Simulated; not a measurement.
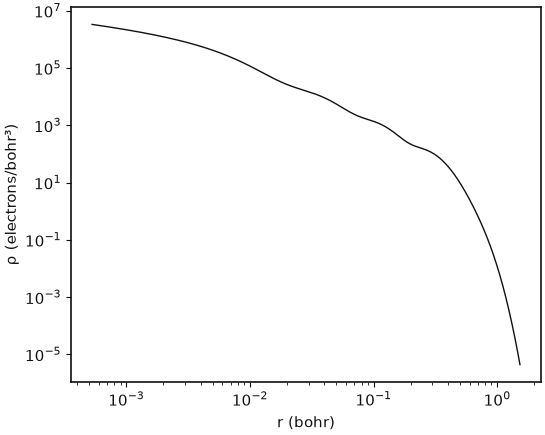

The americium ion Am³⁵⁺ in the configuration [Kr] 4d10 4f13 5s1 (open shells shared over both j by 2j + 1). Level of theory: Dirac Kohn-Sham, PBE, spin-unpolarised, spherical densities, finite nucleus. Computed with the in-house radial solver.

```
Z 95
configuration [Kr] 4d10 4f13 5s1
relativity Dirac
functional pbe,pbe
spin unpolarised
j_filling average
nucleus finite rms 5.9048 fm
c 137.035999084
```

The plot shows the electron density ρ(r) on a logarithmic scale.

Q: Describe it and give its main numbers.

Answer: The density falls from 3.3×10⁶ electrons/bohr³ at the inner end (r = 0.00053 bohr) to 0.001 at r = 1.17 bohr, a common measure of the size of an atom or ion. The highest occupied orbital, 5s (⟨r⟩ = 0.567 bohr, −1305 eV), is also the most diffuse and sets the fall-off far out: over the last part drawn ln ρ falls by 15 per bohr, against 2√(−2ε) = 20 for the pure exponential. The steps in the slope mark the shells; the radial density has its minima at 0.017, 0.071 and 0.21 bohr.

Timing: the run behind this needed 0.08 s of wall time on one thread (processor not recorded).
